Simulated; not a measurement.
**Single-point calculation of HfTe2**

HfTe2 (slab, 6 atoms in the cell), set up with DFT, PBE, dispersion d3bj, plane waves, PAW, PAW set soft_1.

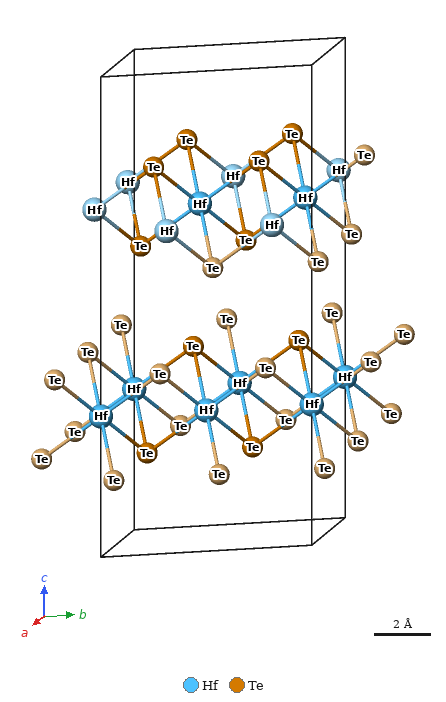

**Figure 1.** The input geometry (ball-and-stick view of the 1 × 2 repeat of the cell, with the vacuum cut short, seen slightly off an axis; neighbours outside the cell are drawn fainter). An atom can appear more than once, as a periodic image. Near neighbours in the periodic cell (some may lie outside the picture): Hf has 6 Te at 2.88 Å; Te has 3 Hf at 2.88 Å.

The input:
```yaml
crystal:
  lattice:
    - [3.9048262882, 0.0, 0.0]
    - [-1.9524131441, 3.381678763, 0.0]
    - [0.0, 0.0, 24.6799815407]
  atoms:
    - { symbol: Xx, position: [0.0, 0.0, 0.2550648336] }
    - { symbol: Te, position: [0.3333333333, 0.6666666667, 0.3277956573] }
    - { symbol: Te, position: [0.6666666667, 0.3333333333, 0.18233401] }
    - { symbol: Hf, position: [-0.3333333333, 0.8333333333, 0.5577389162] }
    - { symbol: Te, position: [0.0, 1.5, 0.6304697398] }
    - { symbol: Te, position: [0.3333333333, 1.1666666667, 0.4850080925] }
basis:
  ecutwfc: 420
kpoints:
  mp_grid: { grid: [9, 9, 1] }
hamiltonian:
  xc: pbe
  pseudopotentials: { kind: paw, paw: { folder: soft_1 } }
  dispersion: d3bj
scf:
  occupations: { method: gaussian, width: 0.1 }
  max_iter: 100
output:
  forces: true
  eigenvalues: true
efield:
  axis: 3
  dipole_correction: true
  ramp_width: 0.04
```

Machine: 1 thread of Arm Neoverse V2, 24 GiB of memory available, shared host.

Launch command:
```bash
dft run input.yaml --threads 1 --pin off --max-ram 3072MiB --backend cpu --events-out ev --progress --plain --runs-dir out
```

The program's output:
```
Error: YAML parse error: error: line 7 column 17: `Xx` is not an element symbol (H … Og, case-exact)
 --> <input>:7:17
  |
5 |     - [0.0, 0.0, 24.6799815407]
6 |   atoms:
7 |     - { symbol: Xx, position: [0.0, 0.0, 0.2550648336] }
  |                 ^ `Xx` is not an element symbol (H … Og, case-exact)
8 |     - { symbol: Te, position: [0.3333333333, 0.6666666667, 0.3277956573] }
9 |     - { symbol: Te, position: [0.6666666667, 0.3333333333, 0.18233401] }
  |
```

What the run reported:

```json
{"quantity": "outcome", "value": "refused by the program"}
```

What went wrong:

This input holds a deliberate fault: an unknown element (`crystal.atoms[0].symbol`). The program refused the input: “YAML parse error: error: line 7 column 17: `Xx` is not an element symbol (H … Og, case-exact) --> <input>:7:17 | 5 | - [0.0, 0.0, 24.6799815407] 6 | atoms: 7 | - { symbol: Xx, position: [0.0, 0.0, 0.2550648336] } | ^ `Xx` is not an element symbol (H … Og, case-exact) 8 | - { symbol: Te, position: [0.3333333333, …”

Run time: the run behind this (6 atoms in its input) lasted 0.02 s of wall time on one thread of Arm Neoverse V2. The machine was shared with other jobs. The program was a development build.
